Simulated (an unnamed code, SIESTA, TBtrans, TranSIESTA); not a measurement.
# Green-function transport: two Ta(100) faces with their outer planes 4.4 Å apart

Which level of theory is enough for the transmission of two Ta(100) faces with their outer planes 4.4 Å apart? The current runs along the third cell vector; the first and last atoms are layers of the leads.

Method: PBE, numerical atomic orbitals (DZP), PseudoDojo norm-conserving files converted to PSML; other levels are named step by step, in the first sound run; inputs show where later runs differ, in SIESTA 5.4.2, TranSIESTA 5.4.2, TBtrans 5.4.2 and the unnamed code.

## Step 1: The structure

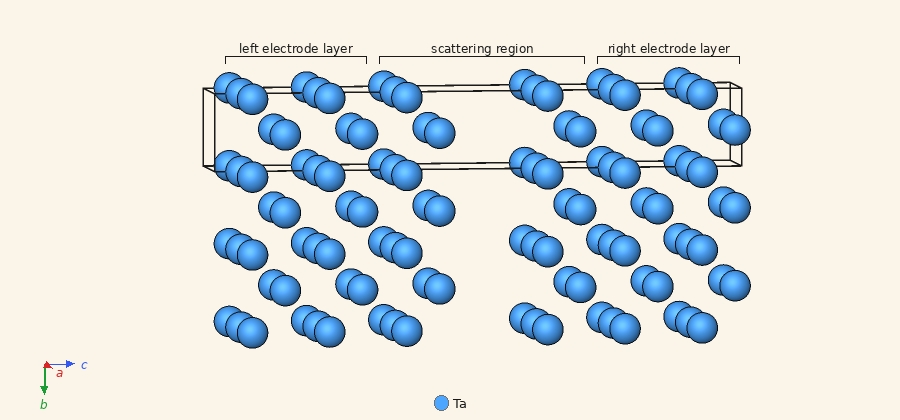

The cell as given, from the side, with the c axis across the page (tantalum blue). 2×3×1 cells are drawn. Some periodic images of atoms are drawn too.

The cell holds 12 atoms: 12 Ta. Cell: a = 3.320 Å, b = 3.320 Å, c = 22.660 Å, α = 90.0°, β = 90.0°, γ = 90.0°. Regions: left electrode layer, 4 atoms (4 Ta); scattering region, 4 atoms (4 Ta); right electrode layer, 4 atoms (4 Ta). The structure's axis is c.

Structure file:

```xyz
12
Lattice="3.3200 0.0000 0.0000 0.0000 3.3200 0.0000 0.0000 0.0000 22.6600" Properties=species:S:1:pos:R:3 pbc="T T T"
Ta    0.0000    0.0000    0.8300
Ta    1.6600    1.6600    2.4900
Ta    0.0000    0.0000    4.1500
Ta    1.6600    1.6600    5.8100
Ta    0.0000    0.0000    7.4700
Ta    1.6600    1.6600    9.1300
Ta    0.0000    0.0000   13.5300
Ta    1.6600    1.6600   15.1900
Ta    0.0000    0.0000   16.8500
Ta    1.6600    1.6600   18.5100
Ta    0.0000    0.0000   20.1700
Ta    1.6600    1.6600   21.8300
```

## Step 2: One principal layer of the lead

First the electrode alone: a periodic run of one principal layer, saved for the self-energies. Its Fermi level is the reference for all that follows.

ELEC.fdf

```
SystemLabel ELEC
NumberOfAtoms 4
NumberOfSpecies 1
%block ChemicalSpeciesLabel
  1 73 Ta
%endblock ChemicalSpeciesLabel
LatticeConstant 1.0 Ang
%block LatticeVectors
  3.320000 0.000000 0.000000
  0.000000 3.320000 0.000000
  0.000000 0.000000 6.640000
%endblock LatticeVectors
AtomicCoordinatesFormat Ang
%block AtomicCoordinatesAndAtomicSpecies
  0.000000 0.000000 0.830000 1
  1.660000 1.660000 2.490000 1
  0.000000 0.000000 4.150000 1
  1.660000 1.660000 5.810000 1
%endblock AtomicCoordinatesAndAtomicSpecies
XC.Functional GGA
XC.Authors PBE
PAO.BasisSize DZP
PAO.EnergyShift 0.01 Ry
PAO.SplitNorm 0.15
Mesh.Cutoff 300 Ry
ElectronicTemperature 300 K
Spin non-polarized
MaxSCFIterations 200
SCF.MustConverge true
SCF.DM.Tolerance 0.0001
SCF.H.Tolerance 0.001 eV
SCF.Mixer.Method Pulay
SCF.Mixer.Weight 0.05
SCF.Mixer.History 10
WriteMullikenPop 1
%block kgrid.MonkhorstPack
  8 0 0 0.0
  0 8 0 0.0
  0 0 14 0.0
%endblock kgrid.MonkhorstPack
Diag.ParallelOverK true
TS.HS.Save true
TS.DE.Save true
```

On the command line:

```
> OMP_NUM_THREADS=1 mpirun -n 4 siesta ELEC.fdf > dzp.lead.out
```

The program printed:

```text
[set-up: chosen lines alone; mixer, timer, moment and ruler lines and repeats of a warning are left out throughout]
                           *  WELCOME TO SIESTA  *
reinit: Reading from file ELEC.fdf
reinit: System Label: ELEC
Semicore shell(s) with  8 electrons included in the valence for Ta
%block PAO.Basis                 # Define Basis set
# WARNING: This information might be incomplete!
Ta                    5                    # Species label, number of l-shells
 n=5   0   1                         # n, l, Nzeta
   2.856
   1.000
 n=6   0   2                         # n, l, Nzeta
   6.776      5.012
   1.000      1.000
 n=5   1   1                         # n, l, Nzeta
   3.407
   1.000
 n=6   1   1                         # n, l, Nzeta
   6.776
   1.000
 n=5   2   2                         # n, l, Nzeta
   6.057      4.231
   1.000      1.000
%endblock PAO.Basis
siesta: System type = bulk
initatomlists: Number of atoms, orbitals, and projectors:      4    76   128
redata: Spin configuration                          = none
redata: Mesh Cutoff                                 =   300.0000 Ry
redata: Max. number of SCF Iter                     =      200
Total number of electrons:    52.000000
siesta: k-grid: Number of k-points = 488
Attempting to read DM from file... Failed...
InitMesh: MESH = 36 x 36 x 72 = 93312
InitMesh: Mesh cutoff (required, used) =   300.000   324.961 Ry
[...]
iscf     Eharris(eV)        E_KS(eV)     FreeEng(eV)     dDmax    Ef(eV) dHmax(eV)
   scf:    1    -7079.882229    -7080.986430    -7080.995951  0.721360 -2.813639  5.249567
   scf:    2    -7081.614792    -7081.302763    -7081.312344  0.018899 -2.862036  4.854755
   scf:    3    -7084.345432    -7083.163192    -7083.175221  0.196154 -3.539033  0.037239
   scf:    4    -7083.164395    -7083.163971    -7083.176014  0.003818 -3.524208  0.073413
   scf:    5    -7083.165109    -7083.164562    -7083.176631  0.010390 -3.538685  0.011110
   scf:    6    -7083.164573    -7083.164568    -7083.176637  0.000229 -3.539358  0.008370
   scf:    7    -7083.164569    -7083.164569    -7083.176640  0.001043 -3.542762  0.001549
mix: Pulay -- inversion failed, > SVD [rank/size] 3 / 6
   scf:    8    -7083.164570    -7083.164570    -7083.176641  0.000106 -3.542356  0.000254
   scf:    9    -7083.164570    -7083.164570    -7083.176641  0.000009 -3.542322  0.000135
SCF Convergence by DM+H criterion
max |DM_out - DM_in|         :     0.0000092798
max |H_out - H_in|      (eV) :     0.0001352055
SCF cycle converged after 9 iterations
[...]
siesta: E_KS(eV) =            -7083.1646
[...]
Max    0.000000    constrained
[...]
siesta: Final energy (eV):
siesta:  Band Struct. =   -1572.855929
siesta:       Kinetic =    1859.616721
siesta:       Hartree =     801.902644
siesta:         Edftu =       0.000000
siesta:       Eso     =       0.000000
siesta:    Ext. field =       0.000000
siesta:         Exch. =   -1497.572097
siesta:         Corr. =    -111.235603
siesta:     Bulk bias =       0.000000
siesta:   Exch.-corr. =   -1608.807700
siesta:  Ion-electron =   -3929.164748
siesta:       Ion-ion =   -4206.711487
siesta:       Ekinion =       0.000000
siesta: D3 dispersion =       0.000000
siesta:         Total =   -7083.164570
siesta:         Fermi =      -3.542322
[...]
WARNING: BASIS_ENTHALPY and BASIS_HARRIS_ENTHALPY files are deprecated. They will be removed in future releases.
[...]
Mulliken Atomic Populations:
Atom #   charge [q] valence [e]  Species
     1    -0.000000   13.000000  Ta
     2    -0.000000   13.000000  Ta
     3     0.000000   13.000000  Ta
     4     0.000000   13.000000  Ta
--------------------
 Total    -0.000000
[...]
Job completed
Job completed
```

Wall time 14 s (4 MPI ranks of Arm Neoverse V1, shared host); peak memory 0.7 GiB.

This step gave:

| Quantity | Value |
| --- | --- |
| free energy | -7083.1766 eV |
| Fermi energy | -3.542 eV |
| orbitals | 76 |
| largest coupling past the next principal layer | 0 eV |

SIESTA lists orbital radii in bohr. The longest on the lead's atoms, 6.78 bohr, is 3.59 Å, so two such orbitals overlap up to 7.17 Å; the nearest atoms of layers two apart are 8.63 Å apart. The projectors of the pseudopotentials let the Hamiltonian reach a little farther than the overlap.

The open system couples each principal layer to its neighbours alone. The stored Hamiltonian has no element past the next layer.

(Part 1 of 6 ends here.)

[Logs are printed without paths, hosts, clocks, repeated set-up lines and the standing remarks that a program may print on its own settings, such as how far it seeks lower states.]

[Hosts, paths, dates, database ids (printed as entryN), source tags and the programs' standing remarks are cut or masked in the printed files.]

[The hand estimate by Mott's formula is printed only where it lies within 25 % of the full integral.]
